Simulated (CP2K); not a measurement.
**MNDOD run of C3HCl (SMILES C#C[C]Cl)**

What is the vertical ionisation energy of C3HCl at MNDOD? The job is set up through an ASE script.

Program for the calculation: CP2K 2026.2.

3 further runs of the same task are left out: 2 that didn't finish, 1 set aside as unsound or not needed.

## 1. Starting point

C3HCl: 5 atoms, total charge 0, spin state triplet. SMILES: `C#C[C]Cl`. Geometry: relaxed at GFN2-xTB.

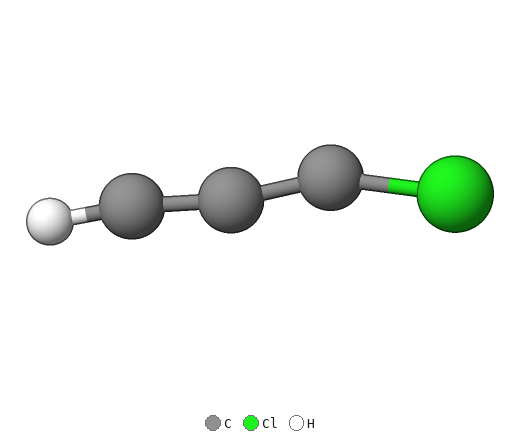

The structure, seen from a chosen angle (carbon grey, chlorine green, hydrogen white).

## 2. Energy and forces at MNDOD

The input, molecule.xyz:

```xyz
5

C      1.191050     0.599530     0.284180
C      0.099650     0.044090     0.025950
C     -0.951770    -0.679830    -0.070590
Cl    -2.415480    -1.112370    -0.628620
H      2.076540     1.148590     0.389080
```

The input, job.py:

```python
import numpy as np
from ase.io import read
from ase.calculators.cp2k import CP2K

atoms = read("molecule.xyz")
atoms.set_cell([16.5, 14.3, 13.0])
atoms.center()
cp2k_input = """
&FORCE_EVAL
  METHOD QS
  &DFT
    MULTIPLICITY 3
    SPIN_POLARIZED T
    # Quickstep
    &QS
      METHOD MNDOD
      EPS_DEFAULT 1.0E-10
      &SE
        &COULOMB
          CUTOFF [angstrom] 50
          RC_RANGE [angstrom] 0
        &END COULOMB
        &EXCHANGE
          CUTOFF [angstrom] 50
          RC_RANGE [angstrom] 0
        &END EXCHANGE
      &END SE
    &END QS
    # no periodic images
    &POISSON
      PERIODIC NONE
      POISSON_SOLVER ANALYTIC
    &END POISSON
    &SCF
      SCF_GUESS ATOMIC
      EPS_SCF 1.0E-07
      MAX_SCF 80
      ADDED_MOS 4
      &DIAGONALIZATION
        ALGORITHM STANDARD
      &END DIAGONALIZATION
      &MIXING
        METHOD DIRECT_P_MIXING
        ALPHA 0.4
      &END MIXING
    &END SCF
    &PRINT
      &MOMENTS
        PERIODIC F
        REFERENCE COM
        MAX_MOMENT 1
      &END MOMENTS
      &MO ON
        ENERGIES T
        OCCUPATION_NUMBERS T
        NDIGITS 6
        &EACH
          QS_SCF 0
        &END EACH
        ADD_LAST NUMERIC
      &END MO
      &HIRSHFELD OFF
      &END HIRSHFELD
    &END PRINT
  &END DFT
  # atoms, cell and kinds
  &SUBSYS
  &END SUBSYS
&END FORCE_EVAL
"""
calc = CP2K(command="cp2k.psmp -s", label="run", inp=cp2k_input, basis_set=None, basis_set_file=None, potential_file=None, pseudo_potential=None, xc=None, cutoff=None, max_scf=None, charge=None, uks=False,
            force_eval_method=None, print_level="LOW", poisson_solver=None, stress_tensor=False)
atoms.calc = calc
print("E / eV:", round(atoms.get_potential_energy(), 6))
forces = atoms.get_forces()
print(np.array2string(forces, precision=5, suppress_small=True))
print("largest force / (eV/A): %.4f" % np.linalg.norm(forces, axis=1).max())
```

Started as:

```bash
$ OMP_NUM_THREADS=1 python job.py
```

The log of the run:

```text
E / eV: -658.201359
[[ 0.45409  0.49932 -0.16172]
 [ 0.4535  -0.02238  0.32789]
 [-0.25274 -0.12845 -0.06282]
 [-0.77792 -0.3294  -0.22491]
 [ 0.12307 -0.01909  0.12156]]
largest force / (eV/A): 0.8742
```

run.out:

```text
CP2K| version string:                                       CP2K version 2026.2
 CP2K| Input file name                                                   run.inp

[... 19 lines left out ...]
 *** WARNING in qs_kind_types.F:2264 :: Information provided in the input ***
[... 66 lines left out ...]
  Step     Update method      Time    Convergence         Total energy    Change
[... 33 lines left out ...]
  Total energy [eV]:                                         -658.20135921642498
[... 28 lines left out ...]
 SE_DIPOLE| Dipole type                                             non-periodic
[... 1 line left out ...]
 SE_DIPOLE| Moment [Debye]         -0.39057491      -0.58403045       0.21749771
[... 25 lines left out ...]
 dbcsr_finalize                     867 11.1    0.002    0.002    0.009    0.009
[... 2 lines left out ...]
 -------------------------------------------------------------------------------
```

Wall time 1.3 s (1 thread of Arm Neoverse N1, shared host); peak memory 0.14 GiB.

## 3. The doublet cation at the same level

molecule.xyz is that of step 2.

The input, job.py:

```python
import numpy as np
from ase.io import read
from ase.calculators.cp2k import CP2K

atoms = read("molecule.xyz")
atoms.set_cell([16.5, 14.3, 13.0])
atoms.center()
inp = """
&FORCE_EVAL
    METHOD QS
    &DFT
        CHARGE 1
        MULTIPLICITY 2
        UKS T
        &QS
            METHOD MNDOD
            EPS_DEFAULT 1.0E-10
            &SE
                &COULOMB
                    CUTOFF [angstrom] 50
                    RC_RANGE [angstrom] 0
                &END COULOMB
                &EXCHANGE
                    CUTOFF [angstrom] 50
                    RC_RANGE [angstrom] 0
                &END EXCHANGE
            &END SE
        &END QS
        &POISSON
            PERIODIC NONE
            POISSON_SOLVER ANALYTIC
        &END POISSON
        ! SCF settings
        &SCF
            SCF_GUESS ATOMIC
            EPS_SCF 1.0E-07
            MAX_SCF 40
            &OT ON
                MINIMIZER DIIS
                PRECONDITIONER FULL_ALL
            &END OT
            &OUTER_SCF
                EPS_SCF 1.0E-07
                MAX_SCF 10
            &END OUTER_SCF
        &END SCF
        &PRINT
            &MOMENTS
                PERIODIC F
                REFERENCE COM
                MAX_MOMENT 1
            &END MOMENTS
            &MO_CUBES
                NLUMO 3
                NHOMO -1
                WRITE_CUBE F
            &END MO_CUBES
            &HIRSHFELD OFF
            &END HIRSHFELD
        &END PRINT
    &END DFT
    &SUBSYS
    &END SUBSYS
&END FORCE_EVAL
"""
calculator = CP2K(command="cp2k.psmp -s", label="gas", inp=inp, basis_set=None, basis_set_file=None, potential_file=None, pseudo_potential=None, xc=None, cutoff=None, max_scf=None, charge=None, uks=False,
            force_eval_method=None, print_level="LOW", poisson_solver=None, stress_tensor=False)
atoms.calc = calculator
print("E / eV:", round(atoms.get_potential_energy(), 6))
forces = atoms.get_forces()
print(np.array2string(forces, precision=5, suppress_small=True))
print("largest force / (eV/A): %.4f" % np.linalg.norm(forces, axis=1).max())
```

Started as:

```bash
$ OMP_NUM_THREADS=1 python job.py
```

The log of the run:

```text
E / eV: -649.70763
[[-0.72568 -0.10307 -0.51813]
 [ 1.74269  0.54749  0.73136]
 [-2.78449 -0.88367 -1.00787]
 [ 1.23494  0.20308  0.5785 ]
 [ 0.53254  0.23617  0.21613]]
largest force / (eV/A): 3.0903
```

gas.out:

```text
CP2K| version string:                                       CP2K version 2026.2
 CP2K| Input file name                                                   gas.inp

[... 22 lines left out ...]
 *** WARNING in qs_kind_types.F:2264 :: Information provided in the input ***
[... 94 lines left out ...]
  Heat of formation [kcal/mol]:                               294.10383355392150
[... 22 lines left out ...]
  *** SCF run converged in    29 steps ***
[... 11 lines left out ...]
  outer SCF iter =    2 RMS gradient =   0.48E-07 energy =        -23.8763170953
[... 3 lines left out ...]
 SE_DIPOLE| Moment [a.u.]          -1.12915962      -0.65572507      -0.19764920
[... 3 lines left out ...]
 *** WARNING in qs_scf_post_se.F:140 :: Printing of MO cube files not ***
[... 28 lines left out ...]
 -------------------------------------------------------------------------------
```

Wall time 2.5 s (1 thread of Arm Neoverse N1, shared host); peak memory 0.14 GiB.

## 4. Results

Level: MNDOD.

```
                                          quantity           value
                       triplet C3HCl: total energy    -24.18846 Eh
                      triplet C3HCl: dipole moment          0.74 D
 triplet C3HCl: HOMO energy (highest over α and β)        -8.96 eV
  triplet C3HCl: LUMO energy (lowest over α and β)         0.17 eV
                  triplet C3HCl: heat of formation   98.1 kcal/mol
                      doublet cation: total energy    -23.87632 Eh
                 doublet cation: heat of formation  294.0 kcal/mol
vertical ionisation energy (to the doublet cation)        8.494 eV
```

What this shows: The vertical ionisation energy comes to 8.49 eV (820 kJ/mol).
